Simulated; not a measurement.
**Tm in [Kr] 4d10 4f13 5s2 5p5.5 6s2 5f0.5: an all-electron calculation**

What are the levels of neutral thulium, how large are its shells, and how does its energy divide?

Program: a radial shooting solver on a logarithmic mesh, Libxc functionals. Level of theory: Dirac Kohn-Sham, LDA (Slater exchange, Perdew-Wang correlation), spin-unpolarised, spherical densities, point nucleus; open shells fill j = l - 1/2 first. These are calculated values, not measurements, unless marked.

**1. The atom as given**

- element: thulium (Z = 69)
- charge: 0
- electrons: 69
- configuration: [Kr] 4d10 4f13 5s2 5p5.5 6s2 5f0.5

In the logs a row gives level, spin channel, occupation and eigenvalue; Etot, Ekin, Encl (electron-nucleus), Eh (Hartree) and Exc are energies, all in hartree; err is the last residual, it the number of iterations.

**2. The run**

The run's settings:

```text
Z 69
configuration [Kr] 4d10 4f13 5s2 5p5.5 6s2 5f0.5
relativity Dirac
functional lda,pw
spin unpolarised
j_filling energy
nucleus point
c 137.035999084
```

Started as:

```sh
$ python run_ks.py task.json out
```

All runs below come from this command, one after another.

Log:

```text
1s1/2   1   2.0000       -2174.52995815
2s1/2   1   2.0000        -366.85819465
2p1/2   1   2.0000        -349.78624473
2p3/2   1   4.0000        -313.80258405
3s1/2   1   2.0000         -82.56417327
3p1/2   1   2.0000         -75.03944069
3p3/2   1   4.0000         -67.44361123
3d3/2   1   4.0000         -54.56758491
3d5/2   1   6.0000         -52.90603900
4s1/2   1   2.0000         -16.39029047
4p1/2   1   2.0000         -13.36604400
4p3/2   1   4.0000         -11.64485097
4d3/2   1   4.0000          -6.66223620
4d5/2   1   6.0000          -6.34927749
4f5/2   1   6.0000          -0.33231985
4f7/2   1   7.0000          -0.28804483
5s1/2   1   2.0000          -2.15300872
5p1/2   1   2.0000          -1.32934988
5p3/2   1   3.5000          -1.11310820
6s1/2   1   2.0000          -0.24896149
5f5/2   1   0.5000          -0.01053003
5f7/2   1   0.0000          -0.01052996
Etot -13573.207545565308
Ekin 15029.080066541894
Encl -33643.87970052501
Eh 5319.76229187144
Exc -278.17020345363403
err 1.22313617158957e-08
it 18
```

Run time: 0.26 s. Hardware: 1 thread of AMD EPYC 7R43, shared host; peak memory 0.24 GiB.

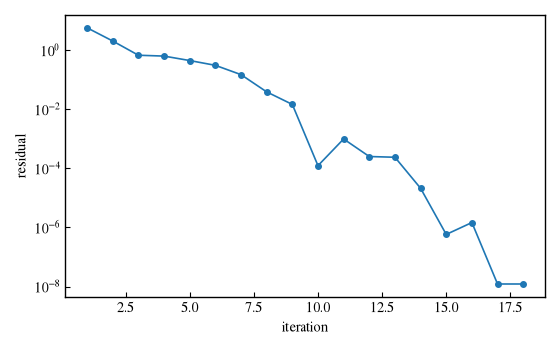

Residual of the self-consistent cycle.

**3. Orbitals and density**

Sizes of the orbitals, from the radial functions (bohr):

```
level  occupation  energy (eV)      <r>  outermost maximum (interpolated)  90 % within  nodes
1s1/2           2       -59172  0.02002                            0.0126       0.0363      0
2s1/2           2      -9982.7  0.08434                            0.0721        0.131      1
2p1/2           2      -9518.2  0.07010                            0.0540        0.116      0
2p3/2           4      -8539.0  0.07749                            0.0604        0.126      0
3s1/2           2      -2246.7   0.2207                             0.204        0.324      2
3p1/2           2      -2041.9   0.2104                             0.191        0.316      1
3p3/2           4      -1835.2   0.2243                             0.204        0.336      1
3d3/2           4      -1484.9   0.1974                             0.161        0.308      0
3d5/2           6      -1439.6   0.2017                             0.165        0.313      0
4s1/2           2      -446.00   0.4981                             0.465        0.717      3
4p1/2           2      -363.71   0.5064                             0.466        0.738      2
4p3/2           4      -316.87   0.5386                             0.495        0.785      2
4d3/2           4      -181.29   0.5656                             0.496        0.852      1
4d5/2           6      -172.77   0.5770                             0.505        0.869      1
5s1/2           2      -58.586    1.226                              1.09         1.77      4
5p1/2           2      -36.173    1.382                              1.19         2.04      3
5p3/2         3.5      -30.289    1.495                              1.28         2.21      3
4f5/2           6       -9.043   0.7873                             0.492         1.37      0
4f7/2           7       -7.838   0.8076                             0.498         1.42      0
6s1/2           2       -6.775    3.575                              3.08         5.24      5
5f5/2         0.5       -0.287    26.86                              25.7         35.8      1
5f7/2           0       -0.287    26.86                              25.7         35.8      1
```

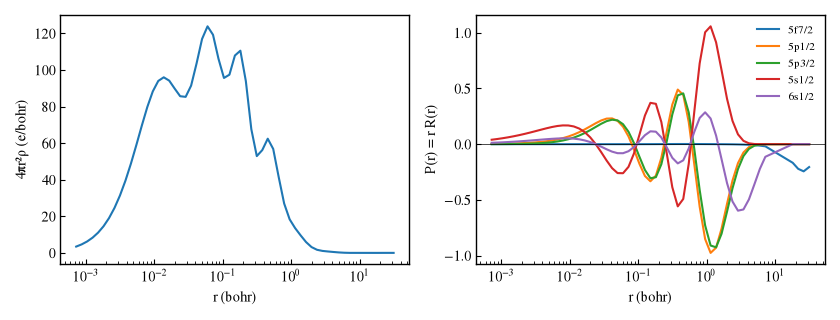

Radial density (left) and radial functions of outer levels (right).

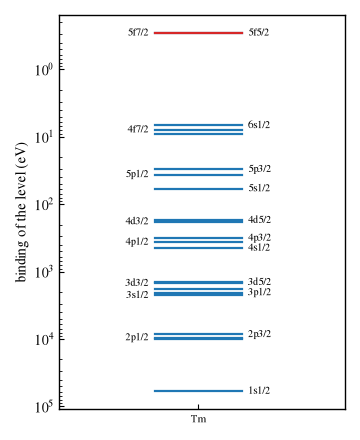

Level scheme on a logarithmic scale; filled levels blue, empty ones red.

Radial Coulomb (F) and exchange (G) integrals, eV:

```
integral        shells  value
      F0  5f5/2, 5f5/2  0.922
      F2  5f5/2, 5f5/2  0.572
      F4  5f5/2, 5f5/2  0.403
      F6  5f5/2, 5f5/2  0.306
      F0  5f5/2, 6s1/2  1.090
      G3  5f5/2, 6s1/2  0.001
      F0  5f5/2, 4f7/2  1.090
      F2  5f5/2, 4f7/2  0.002
      F4  5f5/2, 4f7/2  0.000
      F6  5f5/2, 4f7/2  0.000
```

X-ray form factor f at sin θ/λ (1/Å): 0.05: 67.39, 0.15: 61.42, 0.25: 54.62, 0.4: 45.00, 0.6: 35.15, 1: 23.04, 1.5: 16.33.

**4. Summary of results**

```
                        quantity                   value
                    total energy     -13573.2075 hartree
exchange-correlation share of it                  2.05 %
                            −T/E                  1.1073
          highest occupied level        5f5/2, -0.287 eV
    most extended occupied level  5f5/2, <r> = 26.9 bohr
 radius at density 0.001 e/bohr³               4.86 bohr
    maxima of the radial density                       5
```

**Reading.** The radial density shows 5 maxima for 6 occupied principal shells; where shells overlap, one shows as a shoulder or not at all. −T/E is 1.107: with relativity the kinetic term as defined here no longer equals −E. This is not the tabulated ground configuration, so its levels and sizes aren't those of the ground state, and no measured value stands beside it.
